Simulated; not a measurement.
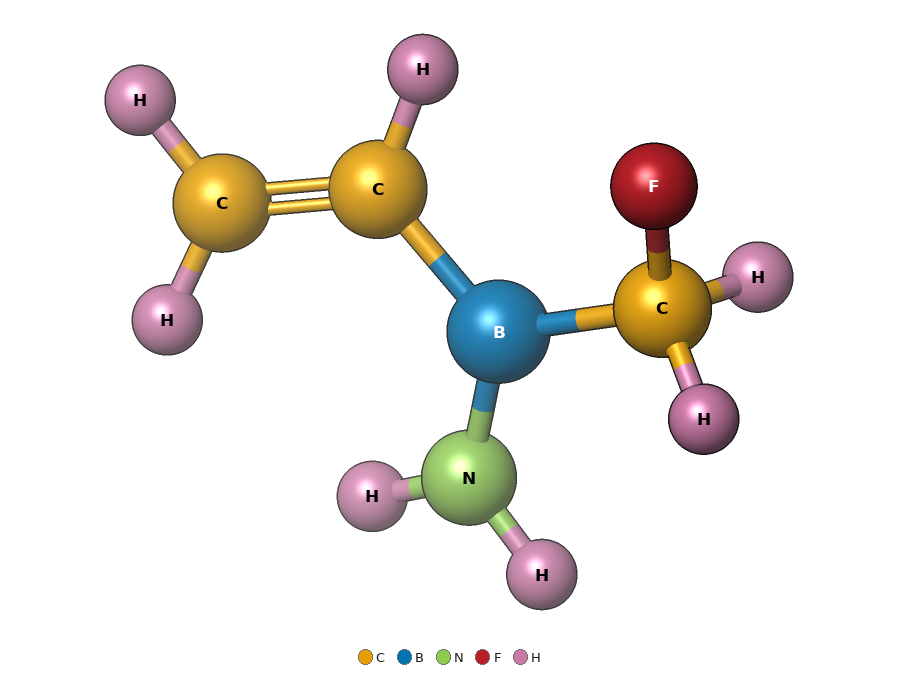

Orthographic view. Distant atoms are faded towards the background colour. Computed geometry: PBE-D4/def2-SVP optimisation. No frequency run is at hand to confirm it as a minimum.

### Give the standard InChI.

InChI=1S/C3H7BFN/c1-2-4(6)3-5/h2H,1,3,6H2

Run time: the calculation behind this (13 atoms in its input) took 23 s of wall time on 4 threads of Arm Neoverse V1. The host was shared, so the time is rough. The program was a development build.
